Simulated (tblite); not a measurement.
**Geometry relaxation, with input and output: C₂H₇FOSi (part 1 of 2)**

- system: C₂H₇FOSi, SMILES C[Si](C)(O)F
- method: GFN2-xTB geometry optimisation, gas phase (tblite 0.8.0)

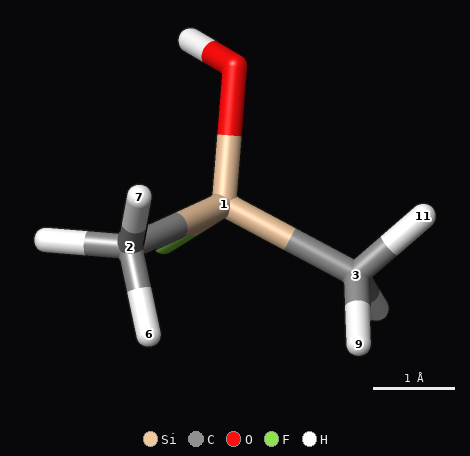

The input geometry (stick view, seen at a tilt; atoms are numbered from 1 in the order of the input).

**The input**
```
{"job": {"kind": "relax", "xc": "GFN2-xTB", "basis": "xTB"}, "charge": 0, "multiplicity": 1}
Si     0.038365     0.442791     0.082826
C     -1.560824    -0.472546     0.011403
C      1.533036    -0.661085     0.113564
O     -0.002888     1.570064     1.370029
F      0.118317     1.310042    -1.379941
H     -1.358182    -1.425756    -0.561153
H     -1.952923    -0.695724     1.032976
H     -2.304736     0.127097    -0.535944
H      1.307909    -1.729572    -0.087292
H      2.267193    -0.351785    -0.670338
H      2.089628    -0.557911     1.090520
H     -0.159922     2.447773     0.960971
```

The first line tells a small driver script what to run in tblite; the rest is the geometry in Å.

Hardware: 1 CPU thread, shared host.

Launched with:
```bash
OMP_NUM_THREADS=1 python <driver script> task.json out
```

**Log**
```
step      E/eV     max force
  0    -502.38808    2.408
  1    -502.63135    1.336
  2    -502.70562    0.832
  3    -502.73886    0.695
  4    -502.76319    0.326
  5    -502.77090    0.308
  6    -502.78561    0.428
  7    -502.79270    0.361
  8    -502.79619    0.139
  9    -502.79790    0.122
 10    -502.79932    0.131
 11    -502.80032    0.122
 12    -502.80090    0.081
 13    -502.80145    0.083
 14    -502.80242    0.122
 15    -502.80396    0.203
 16    -502.80560    0.192
 17    -502.80663    0.092
 18    -502.80711    0.057
 19    -502.80749    0.065
 20    -502.80795    0.091
 21    -502.80835    0.066
 22    -502.80866    0.050
 23    -502.80894    0.054
 24    -502.80934    0.083
 25    -502.80983    0.087
 26    -502.81024    0.055
 27    -502.81051    0.045
 28    -502.81076    0.063
 29    -502.81112    0.092
 30    -502.81160    0.089
 31    -502.81209    0.055
 32    -502.81245    0.091
 33    -502.81289    0.099
 34    -502.81342    0.116
 35    -502.81433    0.083
 36    -502.81494    0.055
 37    -502.81540    0.079
 38    -502.81572    0.137
 39    -502.81621    0.099
 40    -502.81678    0.085
 41    -502.81704    0.070
 42    -502.81719    0.050
 43    -502.81737    0.031
 44    -502.81764    0.027
 45    -502.81787    0.036
 46    -502.81798    0.033
 47    -502.81805    0.049
 48    -502.81815    0.026
 49    -502.81831    0.024
 50    -502.81855    0.025
 51    -502.81866    0.021
 52    -502.81870    0.016
 53    -502.81873    0.016
 54    -502.81878    0.015
 55    -502.81884    0.017
 56    -502.81889    0.022
 57    -502.81895    0.024
 58    -502.81903    0.026
 59    -502.81915    0.024
 60    -502.81934    0.025
 61    -502.81956    0.033
 62    -502.81976    0.045
 63    -502.81993    0.051
 64    -502.82013    0.053
 65    -502.82043    0.051
 66    -502.82085    0.035
 67    -502.82113    0.047
 68    -502.82127    0.049
 69    -502.82142    0.040
 70    -502.82154    0.053
 71    -502.82175    0.040
 72    -502.82235    0.035
 73    -502.82264    0.037
 74    -502.82310    0.060
 75    -502.82344    0.068
 76    -502.82386    0.044
 77    -502.82401    0.040
 78    -502.82422    0.023
 79    -502.82429    0.022
 80    -502.82438    0.016
 81    -502.82445    0.016
 82    -502.82454    0.023
 83    -502.82459    0.019
 84    -502.82466    0.027
 85    -502.82483    0.045
 86    -502.82505    0.052
 87    -502.82528    0.036
 88    -502.82541    0.028
 89    -502.82552    0.028
 90    -502.82561    0.035
 91    -502.82571    0.036
 92    -502.82580    0.024
 93    -502.82585    0.017
 94    -502.82589    0.017
 95    -502.82592    0.019
 96    -502.82595    0.015
 97    -502.82596    0.012
 98    -502.82597    0.007
```

**Trajectory as extended XYZ (Å, eV, eV/Å), 26 frames, from step=0 to step=98**
```
12
Properties=species:S:1:pos:R:3:forces:R:3 step=0 energy=-502.38808
Si    0.0384    0.4428    0.0828    0.2870   2.1020   0.3390
C    -1.5608   -0.4725    0.0114   -0.8480  -1.1090  -0.1760
C     1.5330   -0.6611    0.1136    1.8000  -0.3840   0.2050
O    -0.0029    1.5701    1.3700   -0.0010  -0.0580  -2.4070
F     0.1183    1.3100   -1.3799   -0.0290  -0.4990   1.3310
H    -1.3582   -1.4258   -0.5612   -0.6940   0.9350   0.7510
H    -1.9529   -0.6957    1.0330    0.2560   0.0070  -1.0430
H    -2.3047    0.1271   -0.5359    0.1610  -0.5020   0.2760
H     1.3079   -1.7296   -0.0873    0.1270   0.7910   0.3560
H     2.2672   -0.3518   -0.6703   -0.5820  -0.2200   0.5700
H     2.0896   -0.5579    1.0905   -0.6650  -0.3560  -1.0140
H    -0.1599    2.4478    0.9610    0.1860  -0.7060   0.8120
12
Properties=species:S:1:pos:R:3:forces:R:3 step=4 energy=-502.76319
Si    0.0523    0.4617    0.0758   -0.0370  -0.1090   0.0210
C    -1.5625   -0.4799    0.0041   -0.1420  -0.1330  -0.0580
C     1.5658   -0.6503    0.1153    0.1440  -0.0200   0.0230
O     0.0113    1.5603    1.2639    0.1530   0.2030   0.0100
F     0.1201    1.2989   -1.3095    0.0640   0.2480  -0.2020
H    -1.4079   -1.4056   -0.5313   -0.1980  -0.2080  -0.0570
H    -1.9494   -0.7081    0.9873   -0.0460  -0.0750   0.0830
H    -2.3110    0.0948   -0.5257   -0.1470   0.0080  -0.0560
H     1.3143   -1.6889   -0.0616   -0.0390  -0.0620   0.0440
H     2.2622   -0.3569   -0.6594    0.1400   0.0520  -0.0660
H     2.0763   -0.5845    1.0656    0.1010  -0.0420   0.1200
H    -0.1566    2.4618    1.0031    0.0080   0.1370   0.1390
12
Properties=species:S:1:pos:R:3:forces:R:3 step=8 energy=-502.79619
Si    0.0501    0.4561    0.0640   -0.0180   0.1280  -0.0510
C    -1.5819   -0.4974   -0.0067    0.0140  -0.0110  -0.0050
C     1.5874   -0.6472    0.1188   -0.0830   0.0180   0.0260
O     0.0459    1.5824    1.2361    0.0780  -0.0260   0.0280
F     0.1310    1.3306   -1.3115    0.0020  -0.0210  -0.0120
H    -1.4599   -1.4378   -0.5343   -0.0670  -0.0060  -0.0260
H    -1.9575   -0.7248    0.9863   -0.0070   0.0190  -0.0220
H    -2.3380    0.0826   -0.5299   -0.0170  -0.0520   0.0360
H     1.3143   -1.6854   -0.0475    0.0740   0.0070  -0.0390
H     2.2855   -0.3522   -0.6624   -0.0070  -0.0560   0.1270
H     2.0934   -0.5980    1.0781    0.0190   0.0600  -0.0600
H    -0.1551    2.4946    1.0366    0.0120  -0.0610  -0.0030
12
Properties=species:S:1:pos:R:3:forces:R:3 step=12 energy=-502.80090
Si    0.0466    0.4643    0.0569    0.0020  -0.0570  -0.0110
C    -1.5831   -0.5005   -0.0096   -0.0190   0.0170  -0.0070
C     1.5801   -0.6443    0.1228    0.0260  -0.0080  -0.0050
O     0.0642    1.5822    1.2367    0.0430  -0.0230  -0.0220
F     0.1326    1.3355   -1.3181   -0.0150  -0.0020  -0.0160
H    -1.4766   -1.4429   -0.5384    0.0140   0.0240   0.0000
H    -1.9587   -0.7246    0.9839    0.0260   0.0060   0.0070
H    -2.3465    0.0742   -0.5259   -0.0320   0.0110  -0.0010
H     1.3235   -1.6848   -0.0502   -0.0060  -0.0070   0.0130
H     2.2894   -0.3572   -0.6472    0.0110   0.0350  -0.0190
H     2.0968   -0.5897    1.0747   -0.0530   0.0420   0.0440
H    -0.1533    2.4914    1.0420    0.0050  -0.0380   0.0160
12
Properties=species:S:1:pos:R:3:forces:R:3 step=16 energy=-502.80560
Si    0.0441    0.4526    0.0397    0.0110   0.1850  -0.0510
C    -1.5917   -0.4944   -0.0160   -0.0710  -0.0520   0.0080
C     1.5795   -0.6419    0.1254    0.0660  -0.0130  -0.0080
O     0.1094    1.5645    1.2250   -0.0020  -0.0210  -0.0330
F     0.1259    1.3365   -1.3307   -0.0250  -0.0540   0.0180
H    -1.4909   -1.4367   -0.5440    0.0200  -0.0260  -0.0230
H    -1.9476   -0.7209    0.9833   -0.0030  -0.0060   0.0410
H    -2.3718    0.0684   -0.5197    0.0130   0.0700  -0.0030
H     1.3358   -1.6854   -0.0464    0.0330  -0.0120   0.0480
H     2.2984   -0.3483   -0.6335    0.0070   0.0160  -0.0130
H     2.0733   -0.5592    1.0885   -0.0430  -0.0410  -0.0020
H    -0.1493    2.4682    1.0560   -0.0060  -0.0460   0.0180
12
Properties=species:S:1:pos:R:3:forces:R:3 step=20 energy=-502.80795
Si    0.0427    0.4562    0.0272   -0.0060  -0.0910   0.0050
C    -1.5987   -0.4944   -0.0174    0.0450   0.0290   0.0060
C     1.5816   -0.6393    0.1244   -0.0280   0.0090  -0.0010
O     0.1291    1.5558    1.2186   -0.0070   0.0180   0.0010
F     0.1187    1.3335   -1.3418   -0.0210   0.0080  -0.0560
H    -1.4954   -1.4361   -0.5488   -0.0200   0.0240   0.0070
H    -1.9439   -0.7206    0.9872   -0.0050  -0.0060  -0.0220
H    -2.3792    0.0753   -0.5158    0.0320   0.0060   0.0240
H     1.3471   -1.6864   -0.0376    0.0110   0.0010  -0.0050
H     2.3050   -0.3429   -0.6292    0.0150  -0.0080   0.0110
H     2.0580   -0.5528    1.0949    0.0070  -0.0030   0.0040
H    -0.1500    2.4551    1.0659   -0.0230   0.0140   0.0270
12
Properties=species:S:1:pos:R:3:forces:R:3 step=24 energy=-502.80934
Si    0.0429    0.4513    0.0153    0.0320   0.0770  -0.0060
C    -1.5977   -0.4907   -0.0170   -0.0290  -0.0210   0.0000
C     1.5818   -0.6375    0.1242    0.0450  -0.0300   0.0150
O     0.1442    1.5496    1.2083   -0.0060   0.0040  -0.0230
F     0.1061    1.3276   -1.3593   -0.0130  -0.0480   0.0300
H    -1.5052   -1.4301   -0.5523   -0.0090  -0.0070  -0.0210
H    -1.9414   -0.7218    0.9861    0.0080   0.0010   0.0210
H    -2.3779    0.0845   -0.5066   -0.0040   0.0290  -0.0060
H     1.3596   -1.6875   -0.0323   -0.0220  -0.0140  -0.0380
H     2.3138   -0.3406   -0.6210    0.0070  -0.0060   0.0130
H     2.0461   -0.5474    1.1004    0.0180   0.0210   0.0080
H    -0.1573    2.4458    1.0817   -0.0280  -0.0070   0.0060
12
Properties=species:S:1:pos:R:3:forces:R:3 step=28 energy=-502.81076
Si    0.0484    0.4509    0.0059   -0.0220  -0.0510   0.0300
C    -1.5977   -0.4885   -0.0158    0.0030   0.0150  -0.0050
C     1.5881   -0.6404    0.1268   -0.0170   0.0280  -0.0070
O     0.1548    1.5494    1.1959    0.0270   0.0200   0.0140
F     0.0906    1.3130   -1.3753    0.0180  -0.0110  -0.0040
H    -1.5181   -1.4245   -0.5600   -0.0040   0.0140  -0.0080
H    -1.9379   -0.7237    0.9881    0.0200   0.0070  -0.0030
H    -2.3735    0.1009   -0.4971   -0.0100   0.0000   0.0080
H     1.3664   -1.6906   -0.0364    0.0000   0.0300   0.0060
H     2.3261   -0.3411   -0.6109    0.0160  -0.0040  -0.0030
H     2.0423   -0.5413    1.1073    0.0080  -0.0310  -0.0070
H    -0.1746    2.4392    1.0992   -0.0370  -0.0140  -0.0220
12
Properties=species:S:1:pos:R:3:forces:R:3 step=32 energy=-502.81245
Si    0.0511    0.4446    0.0049    0.0300   0.0250  -0.0130
C    -1.6003   -0.4825   -0.0155    0.0220   0.0190   0.0140
C     1.5953   -0.6365    0.1283    0.0170  -0.0230   0.0090
O     0.1765    1.5546    1.1834   -0.0240   0.0690  -0.0170
F     0.0792    1.2845   -1.3895    0.0330   0.0230  -0.0200
H    -1.5342   -1.4119   -0.5737   -0.0100   0.0310   0.0200
H    -1.9256   -0.7233    0.9918   -0.0310  -0.0210  -0.0220
H    -2.3729    0.1231   -0.4832   -0.0080  -0.0270   0.0340
H     1.3720   -1.6841   -0.0417   -0.0040  -0.0280   0.0050
H     2.3455   -0.3428   -0.5996   -0.0290   0.0410  -0.0110
H     2.0417   -0.5460    1.1127    0.0050  -0.0200   0.0130
H    -0.2134    2.4239    1.1097   -0.0010  -0.0900  -0.0130
12
Properties=species:S:1:pos:R:3:forces:R:3 step=36 energy=-502.81494
Si    0.0624    0.4437   -0.0011   -0.0120   0.0020  -0.0310
C    -1.5970   -0.4703   -0.0103   -0.0390  -0.0200   0.0100
C     1.6054   -0.6383    0.1323   -0.0260  -0.0090   0.0070
O     0.2001    1.5647    1.1651    0.0000  -0.0130  -0.0370
F     0.0789    1.2619   -1.4104    0.0480   0.0070   0.0260
H    -1.5528   -1.3904   -0.5832    0.0450  -0.0180  -0.0190
H    -1.9217   -0.7298    0.9914    0.0120  -0.0060   0.0500
H    -2.3756    0.1407   -0.4582   -0.0070   0.0480   0.0030
H     1.3785   -1.6846   -0.0451    0.0270  -0.0030  -0.0240
H     2.3570   -0.3324   -0.5904   -0.0280  -0.0120   0.0260
H     2.0428   -0.5585    1.1222    0.0070   0.0040  -0.0150
H    -0.2632    2.3967    1.1153   -0.0280   0.0210   0.0040
12
Properties=species:S:1:pos:R:3:forces:R:3 step=40 energy=-502.81678
Si    0.0662    0.4417   -0.0024   -0.0170  -0.0090   0.0070
C    -1.5984   -0.4649   -0.0042    0.0040  -0.0010  -0.0010
C     1.6072   -0.6415    0.1355   -0.0070  -0.0060  -0.0070
O     0.2056    1.5749    1.1511   -0.0530   0.0630  -0.0220
F     0.0910    1.2479   -1.4174    0.0340   0.0080  -0.0030
H    -1.5534   -1.3775   -0.5906   -0.0070   0.0070   0.0080
H    -1.9171   -0.7345    0.9980    0.0200  -0.0010  -0.0060
H    -2.3743    0.1590   -0.4415    0.0020  -0.0060   0.0190
H     1.3830   -1.6858   -0.0544    0.0140  -0.0180  -0.0090
H     2.3579   -0.3288   -0.5839   -0.0010  -0.0010  -0.0020
H     2.0492   -0.5708    1.1237   -0.0230   0.0080   0.0020
H    -0.3019    2.3836    1.1136    0.0320  -0.0440   0.0160
12
Properties=species:S:1:pos:R:3:forces:R:3 step=44 energy=-502.81764
Si    0.0672    0.4403   -0.0077    0.0160   0.0090  -0.0040
C    -1.5988   -0.4612   -0.0008    0.0040   0.0000  -0.0050
C     1.6066   -0.6455    0.1362    0.0010   0.0070  -0.0080
O     0.2090    1.5829    1.1354   -0.0080  -0.0090   0.0210
F     0.1073    1.2429   -1.4249    0.0090  -0.0200  -0.0040
H    -1.5589   -1.3689   -0.5940   -0.0180  -0.0060  -0.0100
H    -1.9098   -0.7393    1.0012    0.0260   0.0020   0.0080
H    -2.3772    0.1679   -0.4249   -0.0080  -0.0050   0.0040
H     1.3922   -1.6913   -0.0599   -0.0060   0.0150   0.0010
H     2.3582   -0.3242   -0.5785    0.0110  -0.0070   0.0010
H     2.0434   -0.5740    1.1268   -0.0230  -0.0020  -0.0040
H    -0.3241    2.3737    1.1187   -0.0020   0.0160   0.0010
```

Time and hardware: the GFN2-xTB geometry optimisation behind this (12 atoms in its input) took 1.6 s of wall time on one thread of Arm Neoverse V1. The machine was shared with other jobs, which can slow a run.
